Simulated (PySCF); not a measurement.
```xyz
29
charge 0, multiplicity 1
C     3.9133    0.9161   -0.4607
C     2.5682    0.1340   -0.7446
C     2.2795   -1.1999   -0.1125
C     1.4328   -1.1527    1.2092
C     0.2030   -0.2686    1.2181
C    -0.9489   -0.6971    0.2193
C    -2.0584    0.3725    0.2828
F    -1.5696    1.5320   -0.2888
F    -2.3585    0.7018    1.6009
C    -3.2804   -0.0680   -0.5145
F    -3.6421   -1.3561   -0.2384
F    -2.8779   -0.1817   -1.7939
C    -4.5941    0.7935   -0.3281
F    -5.6061    0.3545   -1.0255
F    -4.2442    2.0296   -0.4363
F    -5.0076    0.6961    1.0266
H     4.0828    1.3004    0.5995
H     3.8827    1.7034   -1.1985
H     4.8480    0.4396   -0.6426
H     2.6389    0.1062   -1.8378
H     1.8204    0.9642   -0.4950
H     3.2080   -1.7410    0.0864
H     1.8105   -1.8565   -0.8709
H     2.0859   -0.6830    1.9613
H     1.1878   -2.0885    1.5696
H    -0.2577   -0.3704    2.1697
H     0.5256    0.7598    0.9554
H    -1.4238   -1.6611    0.6286
H    -0.5622   -0.8974   -0.7952
```

Geometry: a frame of a GFN2-xTB molecular-dynamics simulation, not a minimum.

Describe the molecule in this file.

It has 29 atoms: 9 carbon, 13 hydrogen and 7 fluorine (C₉H₁₃F₇). Its SMILES string is `CCCCCCC(F)(F)C(F)(F)C(F)(F)F`. It has no ring. Among its groups: C–F bond. Coordination: 9 C tetrahedral.

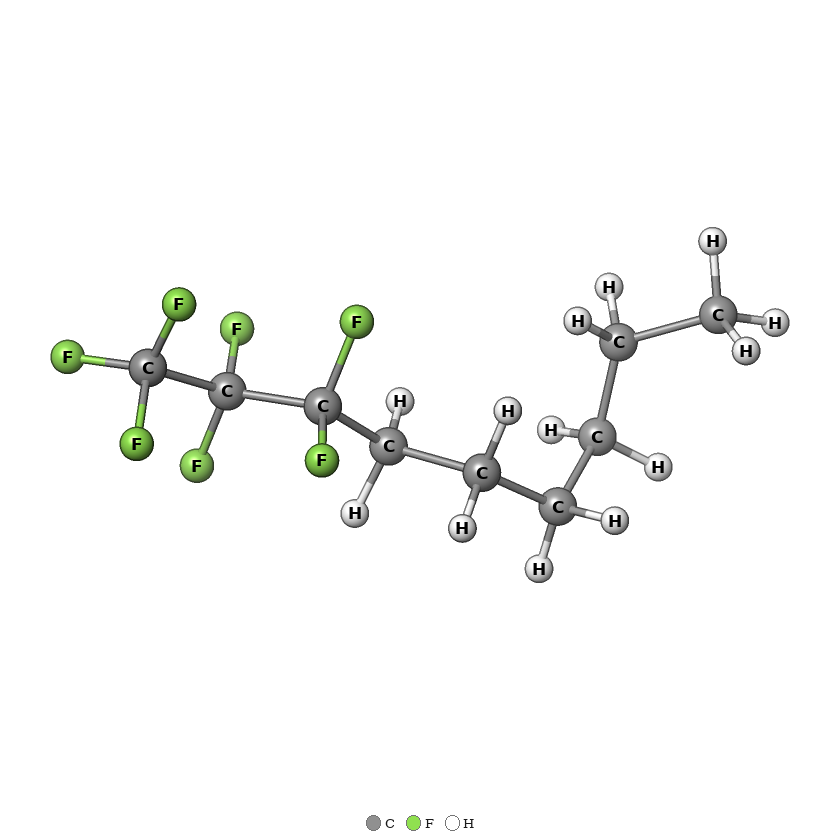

Time and hardware: the calculation behind this (29 atoms in its input) needed 20 s of wall time on one thread of AMD EPYC 7R13, with a peak memory of 0.57 GiB. The host was shared with other jobs.
